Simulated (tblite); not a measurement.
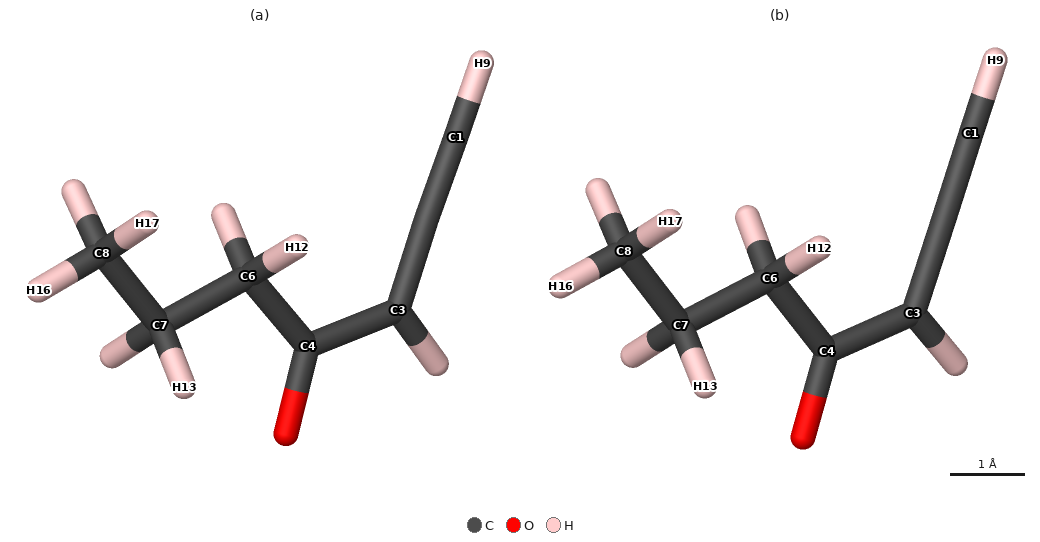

The structure of C7H9O (multiplicity 2) before (left) and after (right) a relaxation, at one scale.

Style: stick. Shown at a tilt.

Theory: GFN2-xTB geometry optimisation, gas phase (tblite 0.8.0). 

**Summarise the run.**

The energy falls by 5.19 kcal/mol in 39 geometry steps. The largest move after the best rigid fit is that of an H atom, 0.12 Å. Largest moves by element: H 0.12 Å, C 0.10 Å, O 0.06 Å. Among the contacts that change: C–C 1.296 → 1.367 Å, C–C 1.493 → 1.447 Å, C–H 1.108 → 1.091 Å, C–H 1.064 → 1.049 Å. Bond angles that change, for instance: C–C–C 119.4° → 115.8°, C–C–H 122.1° → 118.6°, C–C–O 117.7° → 121.1°. Cost: 0.24 s on 1 thread of Arm Neoverse V1, with other jobs on the host.
